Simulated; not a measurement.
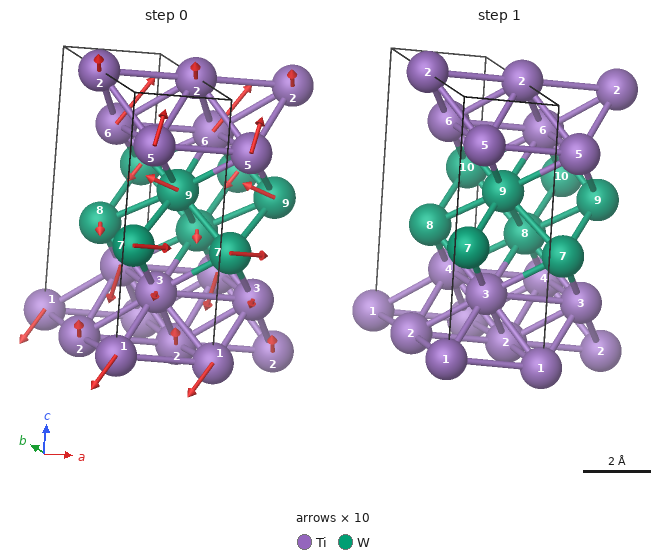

The structure of solid Ti3W2 (a generated structure, set up in P1) (coarse preliminary run) before (left) and after (right) a relaxation, at one scale. The red arrows give the displacements (the part carried along by the change of the cell is left out), 10 times their true length.

A ball-and-stick model of the cell of the calculation, repeated 2 × 1 × 1 with one cell outlined, seen slightly off an axis.

The calculation used an electronic-structure code, DFT PBE, scalar-relativistic, plane waves, PAW. Settings: plane-wave cutoff 420 eV; k-point mesh 8 × 4 × 8; occupations gaussian; smearing width 0.2 eV; no spin polarisation; cell and atoms relaxed; force threshold 0.025 eV/Å; at most 60 steps.

### Summarise the run.

The run was cut off at its time limit before the relaxation converged, so the last structure is only a point on the way. The atom that moves furthest relative to the cell is Ti6 (0.19 Å along [2 0 1]). Largest moves by element: Ti 0.19 Å, W 0.15 Å. Cell: a 3.170 → 3.101 Å (−2.2 %), b 6.239 → 6.319 Å (+1.3 %), c 8.833 → 8.681 Å (−1.7 %), α 101.4° → 100.6°, β 99.2° → 100.5°, γ 89.2° → 89.9°. Volume −2.8 %. Some distances before and after: Ti1–Ti6 3.062 → 2.738 Å, Ti1–Ti5 2.983 → 2.772 Å, Ti2–Ti6 3.003 → 2.807 Å, W7–W9 2.800 → 2.605 Å. The space group stays P1 (No. 1). Over 1 geometry step the energy falls by 18.8 meV per atom. The largest force component goes from 1.4 to 0.99 eV/Å. Pressure: 0.49 GPa at the start and 2.51 GPa at the end.

The PBE cell relaxation behind this (10 atoms in its input) was stopped at its time limit after 9.2 min of wall time on one thread of Intel Xeon Platinum 8488C (Sapphire Rapids), with a peak memory of 1.4 GiB. Launch command: `dft run input.yaml --threads 1 --pin off --max-ram 3072MiB --backend cpu --events-out ev --progress --plain --runs-dir out`. The host was shared, so the time is rough. The program was a development build.
